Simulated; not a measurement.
Molecular dynamics of CH7FSi (part 1 of 4)

System: CH7FSi.
Method: RKS B3LYP-D4/def2-TZVP.

It belongs to a series of runs on one base structure; here: dynamics from the highest image of the converged band.

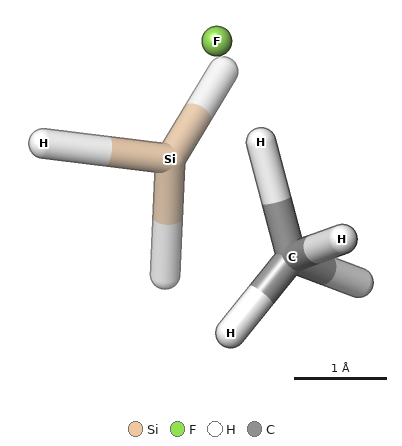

The starting structure (stick view, seen at a tilt). Bond lengths as drawn: C–H 1.09 to 1.32 Å and H–Si 1.47 to 1.49 Å.

**Summary**

```json
{"quantity": "outcome", "value": "finished"}
{"quantity": "mean temperature over the second half", "value": "1498 K"}
{"quantity": "trajectory", "value": "200 steps, 100 fs"}
{"quantity": "ensemble", "value": "nve"}
{"quantity": "temperature in the input", "value": "100.0 K"}
{"quantity": "time step", "value": "0.5 fs"}
{"quantity": "potential energy (last step)", "value": "−11748.6156 eV"}
{"quantity": "mean-field energy (last step)", "value": "−11748.4511 eV"}
{"quantity": "largest force (length of the vector) (last step)", "value": "1.688 eV/Å"}
{"quantity": "hardware", "value": "4 threads of Arm Neoverse N1, 16 GiB of memory available, shared host"}
{"quantity": "wall time", "value": "6.5 min (CPU time 24 min)"}
{"quantity": "peak memory", "value": "0.27 GiB"}
```

So short a trajectory is not equilibrated.

**Input**
```yaml
crystal:
  periodic: [false, false, false]
  atoms:
    - { symbol: Si, position_ang: [-0.606555, 0.406461, -0.753946] }
    - { symbol: F, position_ang: [1.318546, 0.890657, -0.905001] }
    - { symbol: H, position_ang: [-0.466585, -0.197478, -2.090428] }
    - { symbol: H, position_ang: [-1.858827, -0.219539, -0.234144] }
    - { symbol: H, position_ang: [-0.876626, 1.848926, -0.627933] }
    - { symbol: H, position_ang: [1.013909, 0.177117, 0.032825] }
    - { symbol: C, position_ang: [0.348604, -0.562967, 0.904052] }
    - { symbol: H, position_ang: [-0.275795, -0.13431, 1.684306] }
    - { symbol: H, position_ang: [1.365399, -0.62955, 1.317348] }
    - { symbol: H, position_ang: [0.03813, -1.579318, 0.673022] }
basis:
  gaussian: { orbitals: def2-TZVP }
hamiltonian:
  xc: b3lyp
  dispersion: d4
md:
  timestep: 0.5
  n_steps: 200
  ensemble: nve
  temperature: 100.0
  initial_velocities: maxwell_boltzmann
  seed: 7444
```

Command:
```bash
dft run input.yaml --threads 4 --pin off --max-ram 5120MiB --backend cpu --events-out ev --progress --plain --runs-dir out
```

**Output**
```
Engine: dft, aarch64-unknown-linux-gnu
Functional definition: B3LYP
  parameter a0 = 0.2
  parameter ax = 0.72
  parameter ac = 0.81
  exchange = (1 - a0 - ax)*slater_x + ax*b88_x + a0*exact_x
  correlation = (1 - ac)*vwn_rpa_c + ac*lyp_c
905 factors; their error is unknown
mean field evaluation 1: about -11741.0123 eV, gradient 5.5e1 eV
mean field evaluation 2: about -11737.5874 eV, gradient 6.7e1 eV
mean field evaluation 4: about -11746.8563 eV, gradient 4.8e0 eV
mean field evaluation 8: about -11746.9275 eV, gradient 4.8e-2 eV
mean field -11746.92752260 eV, -431.6916241022 hartree, gradient 3.1e-5 eV, S^2 0.000000; 0 other end points of the search recorded, 0 dependent functions left out
the calculation of the forces begins
reference -11746.92776336 eV, -431.6916329497 hartree; 18, 18 occupied and 123, 123 virtual orbitals, 905 factors
md step     0: t =     0.00 fs  T =   100.0 K  F+E_penalty+E_count = -11747.15823397 eV  E_kin = 0.103408 eV  conserved = -11747.05482597 eV  (26 SCF iters)
these checks for a lower state are left out or cut short: starts, cluster_reference, orbital_swaps, neighbouring_geometries, increment
905 factors; their error is unknown
mean field evaluation 16: about -11746.8962 eV, gradient 7.2e-1 eV
mean field -11746.92669090 eV, -431.6915935378 hartree, gradient 2.5e-5 eV, S^2 0.000000; 0 other end points of the search recorded, 0 dependent functions left out
the calculation of the forces begins
reference -11746.92693185 eV, -431.6916023926 hartree; 18, 18 occupied and 123, 123 virtual orbitals, 905 factors
md step     1: t =     0.50 fs  T =    99.1 K  F+E_penalty+E_count = -11747.15727259 eV  E_kin = 0.102461 eV  conserved = -11747.05481138 eV  (32 SCF iters)
[... from here on the SCF iterations and repeated set-up lines of each step are left out, up to the last step ...]
md step     2: t =     1.00 fs  T =    96.3 K  F+E_penalty+E_count = -11747.15435722 eV  E_kin = 0.099584 eV  conserved = -11747.05477348 eV  (31 SCF iters)
md step     3: t =     1.50 fs  T =    92.2 K  F+E_penalty+E_count = -11747.15008378 eV  E_kin = 0.095362 eV  conserved = -11747.05472199 eV  (32 SCF iters)
md step     4: t =     2.00 fs  T =    87.6 K  F+E_penalty+E_count = -11747.14526741 eV  E_kin = 0.090599 eV  conserved = -11747.05466806 eV  (32 SCF iters)
md step     5: t =     2.50 fs  T =    83.3 K  F+E_penalty+E_count = -11747.14076603 eV  E_kin = 0.086144 eV  conserved = -11747.05462163 eV  (31 SCF iters)
md step     6: t =     3.00 fs  T =    80.0 K  F+E_penalty+E_count = -11747.13732283 eV  E_kin = 0.082733 eV  conserved = -11747.05458934 eV  (31 SCF iters)
md step     7: t =     3.50 fs  T =    78.2 K  F+E_penalty+E_count = -11747.13545974 eV  E_kin = 0.080886 eV  conserved = -11747.05457367 eV  (31 SCF iters)
md step     8: t =     4.00 fs  T =    78.2 K  F+E_penalty+E_count = -11747.13543834 eV  E_kin = 0.080866 eV  conserved = -11747.05457276 eV  (31 SCF iters)
md step     9: t =     4.50 fs  T =    80.0 K  F+E_penalty+E_count = -11747.13729073 eV  E_kin = 0.082710 eV  conserved = -11747.05458106 eV  (31 SCF iters)
md step    10: t =     5.00 fs  T =    83.5 K  F+E_penalty+E_count = -11747.14090930 eV  E_kin = 0.086318 eV  conserved = -11747.05459096 eV  (30 SCF iters)
md step    11: t =     5.50 fs  T =    88.6 K  F+E_penalty+E_count = -11747.14616934 eV  E_kin = 0.091574 eV  conserved = -11747.05459509 eV  (30 SCF iters)
md step    12: t =     6.00 fs  T =    95.2 K  F+E_penalty+E_count = -11747.15304621 eV  E_kin = 0.098457 eV  conserved = -11747.05458943 eV  (30 SCF iters)
md step    13: t =     6.50 fs  T =   103.6 K  F+E_penalty+E_count = -11747.16168072 eV  E_kin = 0.107105 eV  conserved = -11747.05457524 eV  (30 SCF iters)
md step    14: t =     7.00 fs  T =   113.9 K  F+E_penalty+E_count = -11747.17235821 eV  E_kin = 0.117797 eV  conserved = -11747.05456089 eV  (30 SCF iters)
md step    15: t =     7.50 fs  T =   126.5 K  F+E_penalty+E_count = -11747.18538818 eV  E_kin = 0.130830 eV  conserved = -11747.05455822 eV  (30 SCF iters)
md step    16: t =     8.00 fs  T =   141.5 K  F+E_penalty+E_count = -11747.20092399 eV  E_kin = 0.146346 eV  conserved = -11747.05457848 eV  (30 SCF iters)
md step    17: t =     8.50 fs  T =   158.8 K  F+E_penalty+E_count = -11747.21879578 eV  E_kin = 0.164170 eV  conserved = -11747.05462584 eV  (27 SCF iters)
md step    18: t =     9.00 fs  T =   177.7 K  F+E_penalty+E_count = -11747.23845104 eV  E_kin = 0.183759 eV  conserved = -11747.05469252 eV  (30 SCF iters)
md step    19: t =     9.50 fs  T =   197.6 K  F+E_penalty+E_count = -11747.25907202 eV  E_kin = 0.204314 eV  conserved = -11747.05475817 eV  (30 SCF iters)
md step    20: t =    10.00 fs  T =   217.7 K  F+E_penalty+E_count = -11747.27987463 eV  E_kin = 0.225079 eV  conserved = -11747.05479525 eV  (30 SCF iters)
md step    21: t =    10.50 fs  T =   237.6 K  F+E_penalty+E_count = -11747.30050120 eV  E_kin = 0.245720 eV  conserved = -11747.05478170 eV  (30 SCF iters)
md step    22: t =    11.00 fs  T =   257.8 K  F+E_penalty+E_count = -11747.32132042 eV  E_kin = 0.266604 eV  conserved = -11747.05471663 eV  (29 SCF iters)
md step    23: t =    11.50 fs  T =   279.3 K  F+E_penalty+E_count = -11747.34340493 eV  E_kin = 0.288774 eV  conserved = -11747.05463113 eV  (29 SCF iters)
md step    24: t =    12.00 fs  T =   303.1 K  F+E_penalty+E_count = -11747.36805313 eV  E_kin = 0.313474 eV  conserved = -11747.05457946 eV  (29 SCF iters)
md step    25: t =    12.50 fs  T =   330.1 K  F+E_penalty+E_count = -11747.39600221 eV  E_kin = 0.341395 eV  conserved = -11747.05460754 eV  (29 SCF iters, 3 dispersion substeps)
md step    26: t =    13.00 fs  T =   359.8 K  F+E_penalty+E_count = -11747.42678487 eV  E_kin = 0.372065 eV  conserved = -11747.05471988 eV  (29 SCF iters, 3 dispersion substeps)
md step    27: t =    13.50 fs  T =   390.5 K  F+E_penalty+E_count = -11747.45870639 eV  E_kin = 0.403835 eV  conserved = -11747.05487145 eV  (29 SCF iters, 3 dispersion substeps)
md step    28: t =    14.00 fs  T =   420.2 K  F+E_penalty+E_count = -11747.48953190 eV  E_kin = 0.434536 eV  conserved = -11747.05499565 eV  (30 SCF iters, 3 dispersion substeps)
md step    29: t =    14.50 fs  T =   447.2 K  F+E_penalty+E_count = -11747.51748491 eV  E_kin = 0.462442 eV  conserved = -11747.05504261 eV  (29 SCF iters, 3 dispersion substeps)
md step    30: t =    15.00 fs  T =   470.9 K  F+E_penalty+E_count = -11747.54199514 eV  E_kin = 0.486994 eV  conserved = -11747.05500066 eV  (29 SCF iters, 3 dispersion substeps)
md step    31: t =    15.50 fs  T =   492.2 K  F+E_penalty+E_count = -11747.56387215 eV  E_kin = 0.508979 eV  conserved = -11747.05489312 eV  (29 SCF iters, 3 dispersion substeps)
md step    32: t =    16.00 fs  T =   512.7 K  F+E_penalty+E_count = -11747.58494084 eV  E_kin = 0.530179 eV  conserved = -11747.05476168 eV  (29 SCF iters, 3 dispersion substeps)
md step    33: t =    16.50 fs  T =   534.5 K  F+E_penalty+E_count = -11747.60738039 eV  E_kin = 0.552730 eV  conserved = -11747.05465060 eV  (29 SCF iters, 3 dispersion substeps)
md step    34: t =    17.00 fs  T =   559.3 K  F+E_penalty+E_count = -11747.63300922 eV  E_kin = 0.578411 eV  conserved = -11747.05459797 eV  (29 SCF iters, 3 dispersion substeps)
md step    35: t =    17.50 fs  T =   588.0 K  F+E_penalty+E_count = -11747.66267286 eV  E_kin = 0.608044 eV  conserved = -11747.05462891 eV  (29 SCF iters, 3 dispersion substeps)
md step    36: t =    18.00 fs  T =   620.0 K  F+E_penalty+E_count = -11747.69585559 eV  E_kin = 0.641109 eV  conserved = -11747.05474630 eV  (27 SCF iters, 3 dispersion substeps)
md step    37: t =    18.50 fs  T =   653.5 K  F+E_penalty+E_count = -11747.73066441 eV  E_kin = 0.675746 eV  conserved = -11747.05491885 eV  (29 SCF iters, 3 dispersion substeps)
md step    38: t =    19.00 fs  T =   685.9 K  F+E_penalty+E_count = -11747.76435348 eV  E_kin = 0.709277 eV  conserved = -11747.05507667 eV  (29 SCF iters, 3 dispersion substeps)
md step    39: t =    19.50 fs  T =   714.9 K  F+E_penalty+E_count = -11747.79442936 eV  E_kin = 0.739299 eV  conserved = -11747.05513025 eV  (29 SCF iters, 3 dispersion substeps)
md step    40: t =    20.00 fs  T =   739.8 K  F+E_penalty+E_count = -11747.82000726 eV  E_kin = 0.764982 eV  conserved = -11747.05502484 eV  (29 SCF iters, 3 dispersion substeps)
md step    41: t =    20.50 fs  T =   761.8 K  F+E_penalty+E_count = -11747.84258923 eV  E_kin = 0.787784 eV  conserved = -11747.05480517 eV  (29 SCF iters, 3 dispersion substeps)
md step    42: t =    21.00 fs  T =   784.0 K  F+E_penalty+E_count = -11747.86534729 eV  E_kin = 0.810726 eV  conserved = -11747.05462085 eV  (29 SCF iters, 3 dispersion substeps)
md step    43: t =    21.50 fs  T =   808.7 K  F+E_penalty+E_count = -11747.89092329 eV  E_kin = 0.836302 eV  conserved = -11747.05462156 eV  (30 SCF iters, 3 dispersion substeps)
md step    44: t =    22.00 fs  T =   836.0 K  F+E_penalty+E_count = -11747.91928418 eV  E_kin = 0.864464 eV  conserved = -11747.05482063 eV  (29 SCF iters, 3 dispersion substeps)
md step    45: t =    22.50 fs  T =   863.1 K  F+E_penalty+E_count = -11747.94754660 eV  E_kin = 0.892469 eV  conserved = -11747.05507749 eV  (29 SCF iters, 3 dispersion substeps)
md step    46: t =    23.00 fs  T =   886.6 K  F+E_penalty+E_count = -11747.97201764 eV  E_kin = 0.916798 eV  conserved = -11747.05521958 eV  (30 SCF iters, 3 dispersion substeps)
md step    47: t =    23.50 fs  T =   904.7 K  F+E_penalty+E_count = -11747.99072880 eV  E_kin = 0.935558 eV  conserved = -11747.05517079 eV  (29 SCF iters, 3 dispersion substeps)
md step    48: t =    24.00 fs  T =   918.3 K  F+E_penalty+E_count = -11748.00460359 eV  E_kin = 0.949629 eV  conserved = -11747.05497459 eV  (29 SCF iters, 3 dispersion substeps)
md step    49: t =    24.50 fs  T =   930.4 K  F+E_penalty+E_count = -11748.01683334 eV  E_kin = 0.962096 eV  conserved = -11747.05473749 eV  (29 SCF iters, 3 dispersion substeps)
md step    50: t =    25.00 fs  T =   944.5 K  F+E_penalty+E_count = -11748.03124606 eV  E_kin = 0.976682 eV  conserved = -11747.05456403 eV  (29 SCF iters, 3 dispersion substeps)
md step    51: t =    25.50 fs  T =   963.3 K  F+E_penalty+E_count = -11748.05065273 eV  E_kin = 0.996132 eV  conserved = -11747.05452103 eV  (29 SCF iters, 3 dispersion substeps)
md step    52: t =    26.00 fs  T =   987.5 K  F+E_penalty+E_count = -11748.07576459 eV  E_kin = 1.021138 eV  conserved = -11747.05462690 eV  (30 SCF iters, 3 dispersion substeps)
md step    53: t =    26.50 fs  T =  1015.4 K  F+E_penalty+E_count = -11748.10489655 eV  E_kin = 1.050047 eV  conserved = -11747.05484928 eV  (30 SCF iters, 3 dispersion substeps)
md step    54: t =    27.00 fs  T =  1043.8 K  F+E_penalty+E_count = -11748.13450544 eV  E_kin = 1.079399 eV  conserved = -11747.05510609 eV  (30 SCF iters, 3 dispersion substeps)
md step    55: t =    27.50 fs  T =  1068.8 K  F+E_penalty+E_count = -11748.16052405 eV  E_kin = 1.105245 eV  conserved = -11747.05527884 eV  (26 SCF iters, 3 dispersion substeps)
md step    56: t =    28.00 fs  T =  1087.9 K  F+E_penalty+E_count = -11748.18022742 eV  E_kin = 1.124970 eV  conserved = -11747.05525740 eV  (30 SCF iters, 3 dispersion substeps)
md step    57: t =    28.50 fs  T =  1101.3 K  F+E_penalty+E_count = -11748.19389236 eV  E_kin = 1.138873 eV  conserved = -11747.05501907 eV  (30 SCF iters, 3 dispersion substeps)
md step    58: t =    29.00 fs  T =  1112.5 K  F+E_penalty+E_count = -11748.20506420 eV  E_kin = 1.150375 eV  conserved = -11747.05468969 eV  (30 SCF iters, 3 dispersion substeps)
md step    59: t =    29.50 fs  T =  1125.8 K  F+E_penalty+E_count = -11748.21861586 eV  E_kin = 1.164122 eV  conserved = -11747.05449417 eV  (30 SCF iters, 3 dispersion substeps)
md step    60: t =    30.00 fs  T =  1143.9 K  F+E_penalty+E_count = -11748.23742977 eV  E_kin = 1.182846 eV  conserved = -11747.05458381 eV  (30 SCF iters, 3 dispersion substeps)
md step    61: t =    30.50 fs  T =  1165.6 K  F+E_penalty+E_count = -11748.26019830 eV  E_kin = 1.205298 eV  conserved = -11747.05490043 eV  (30 SCF iters, 3 dispersion substeps)
md step    62: t =    31.00 fs  T =  1186.6 K  F+E_penalty+E_count = -11748.28226988 eV  E_kin = 1.227040 eV  conserved = -11747.05522961 eV  (30 SCF iters, 3 dispersion substeps)
md step    63: t =    31.50 fs  T =  1202.4 K  F+E_penalty+E_count = -11748.29878942 eV  E_kin = 1.243408 eV  conserved = -11747.05538098 eV  (30 SCF iters, 3 dispersion substeps)
md step    64: t =    32.00 fs  T =  1211.0 K  F+E_penalty+E_count = -11748.30756051 eV  E_kin = 1.252255 eV  conserved = -11747.05530528 eV  (30 SCF iters, 3 dispersion substeps)
md step    65: t =    32.50 fs  T =  1213.4 K  F+E_penalty+E_count = -11748.30986222 eV  E_kin = 1.254785 eV  conserved = -11747.05507746 eV  (30 SCF iters, 3 dispersion substeps)
md step    66: t =    33.00 fs  T =  1213.2 K  F+E_penalty+E_count = -11748.30935584 eV  E_kin = 1.254537 eV  conserved = -11747.05481858 eV  (30 SCF iters, 3 dispersion substeps)
md step    67: t =    33.50 fs  T =  1214.2 K  F+E_penalty+E_count = -11748.31020552 eV  E_kin = 1.255572 eV  conserved = -11747.05463370 eV  (30 SCF iters, 3 dispersion substeps)
md step    68: t =    34.00 fs  T =  1219.3 K  F+E_penalty+E_count = -11748.31539090 eV  E_kin = 1.260806 eV  conserved = -11747.05458508 eV  (30 SCF iters, 3 dispersion substeps)
md step    69: t =    34.50 fs  T =  1229.1 K  F+E_penalty+E_count = -11748.32568886 eV  E_kin = 1.271004 eV  conserved = -11747.05468465 eV  (29 SCF iters, 3 dispersion substeps)
md step    70: t =    35.00 fs  T =  1242.3 K  F+E_penalty+E_count = -11748.33948290 eV  E_kin = 1.284592 eV  conserved = -11747.05489103 eV  (29 SCF iters, 3 dispersion substeps)
md step    71: t =    35.50 fs  T =  1255.5 K  F+E_penalty+E_count = -11748.35344970 eV  E_kin = 1.298339 eV  conserved = -11747.05511119 eV  (29 SCF iters, 3 dispersion substeps)
md step    72: t =    36.00 fs  T =  1265.7 K  F+E_penalty+E_count = -11748.36405573 eV  E_kin = 1.308832 eV  conserved = -11747.05522338 eV  (29 SCF iters, 3 dispersion substeps)
md step    73: t =    36.50 fs  T =  1271.0 K  F+E_penalty+E_count = -11748.36945034 eV  E_kin = 1.314312 eV  conserved = -11747.05513798 eV  (26 SCF iters, 3 dispersion substeps)
md step    74: t =    37.00 fs  T =  1272.5 K  F+E_penalty+E_count = -11748.37079364 eV  E_kin = 1.315915 eV  conserved = -11747.05487903 eV  (29 SCF iters, 3 dispersion substeps)
md step    75: t =    37.50 fs  T =  1273.8 K  F+E_penalty+E_count = -11748.37184029 eV  E_kin = 1.317231 eV  conserved = -11747.05460955 eV  (29 SCF iters, 3 dispersion substeps)
md step    76: t =    38.00 fs  T =  1278.4 K  F+E_penalty+E_count = -11748.37651122 eV  E_kin = 1.321986 eV  conserved = -11747.05452516 eV  (29 SCF iters, 3 dispersion substeps)
md step    77: t =    38.50 fs  T =  1287.5 K  F+E_penalty+E_count = -11748.38605085 eV  E_kin = 1.331369 eV  conserved = -11747.05468201 eV  (29 SCF iters, 3 dispersion substeps)
md step    78: t =    39.00 fs  T =  1299.0 K  F+E_penalty+E_count = -11748.39822063 eV  E_kin = 1.343278 eV  conserved = -11747.05494298 eV  (29 SCF iters, 3 dispersion substeps)
md step    79: t =    39.50 fs  T =  1309.5 K  F+E_penalty+E_count = -11748.40927874 eV  E_kin = 1.354171 eV  conserved = -11747.05510738 eV  (29 SCF iters, 3 dispersion substeps)
md step    80: t =    40.00 fs  T =  1317.0 K  F+E_penalty+E_count = -11748.41691566 eV  E_kin = 1.361841 eV  conserved = -11747.05507447 eV  (29 SCF iters, 3 dispersion substeps)
md step    81: t =    40.50 fs  T =  1321.9 K  F+E_penalty+E_count = -11748.42179065 eV  E_kin = 1.366906 eV  conserved = -11747.05488491 eV  (29 SCF iters, 3 dispersion substeps)
md step    82: t =    41.00 fs  T =  1327.1 K  F+E_penalty+E_count = -11748.42696936 eV  E_kin = 1.372315 eV  conserved = -11747.05465469 eV  (29 SCF iters, 3 dispersion substeps)
md step    83: t =    41.50 fs  T =  1336.1 K  F+E_penalty+E_count = -11748.43615948 eV  E_kin = 1.381665 eV  conserved = -11747.05449497 eV  (29 SCF iters, 3 dispersion substeps)
md step    84: t =    42.00 fs  T =  1351.4 K  F+E_penalty+E_count = -11748.45194926 eV  E_kin = 1.397478 eV  conserved = -11747.05447086 eV  (29 SCF iters, 3 dispersion substeps)
md step    85: t =    42.50 fs  T =  1373.3 K  F+E_penalty+E_count = -11748.47473664 eV  E_kin = 1.420142 eV  conserved = -11747.05459427 eV  (29 SCF iters, 3 dispersion substeps)
md step    86: t =    43.00 fs  T =  1400.0 K  F+E_penalty+E_count = -11748.50251545 eV  E_kin = 1.447687 eV  conserved = -11747.05482893 eV  (29 SCF iters, 3 dispersion substeps)
md step    87: t =    43.50 fs  T =  1427.7 K  F+E_penalty+E_count = -11748.53146783 eV  E_kin = 1.476373 eV  conserved = -11747.05509449 eV  (29 SCF iters, 3 dispersion substeps)
md step    88: t =    44.00 fs  T =  1452.5 K  F+E_penalty+E_count = -11748.55727469 eV  E_kin = 1.501997 eV  conserved = -11747.05527794 eV  (30 SCF iters, 3 dispersion substeps)
md step    89: t =    44.50 fs  T =  1471.5 K  F+E_penalty+E_count = -11748.57691052 eV  E_kin = 1.521638 eV  conserved = -11747.05527273 eV  (30 SCF iters, 3 dispersion substeps)
md step    90: t =    45.00 fs  T =  1484.6 K  F+E_penalty+E_count = -11748.59026689 eV  E_kin = 1.535214 eV  conserved = -11747.05505260 eV  (29 SCF iters, 3 dispersion substeps)
md step    91: t =    45.50 fs  T =  1494.8 K  F+E_penalty+E_count = -11748.60048689 eV  E_kin = 1.545752 eV  conserved = -11747.05473462 eV  (27 SCF iters, 3 dispersion substeps)
md step    92: t =    46.00 fs  T =  1506.3 K  F+E_penalty+E_count = -11748.61216412 eV  E_kin = 1.557626 eV  conserved = -11747.05453849 eV  (29 SCF iters, 3 dispersion substeps)
md step    93: t =    46.50 fs  T =  1521.6 K  F+E_penalty+E_count = -11748.62811091 eV  E_kin = 1.573492 eV  conserved = -11747.05461918 eV  (29 SCF iters, 3 dispersion substeps)
md step    94: t =    47.00 fs  T =  1539.7 K  F+E_penalty+E_count = -11748.64711540 eV  E_kin = 1.592190 eV  conserved = -11747.05492554 eV  (30 SCF iters, 3 dispersion substeps)
md step    95: t =    47.50 fs  T =  1556.4 K  F+E_penalty+E_count = -11748.66468331 eV  E_kin = 1.609437 eV  conserved = -11747.05524660 eV  (29 SCF iters, 3 dispersion substeps)
md step    96: t =    48.00 fs  T =  1567.3 K  F+E_penalty+E_count = -11748.67611435 eV  E_kin = 1.620723 eV  conserved = -11747.05539109 eV  (29 SCF iters, 3 dispersion substeps)
md step    97: t =    48.50 fs  T =  1570.5 K  F+E_penalty+E_count = -11748.67935365 eV  E_kin = 1.624044 eV  conserved = -11747.05530961 eV  (29 SCF iters, 3 dispersion substeps)
md step    98: t =    49.00 fs  T =  1567.3 K  F+E_penalty+E_count = -11748.67579727 eV  E_kin = 1.620719 eV  conserved = -11747.05507865 eV  (29 SCF iters, 3 dispersion substeps)
```
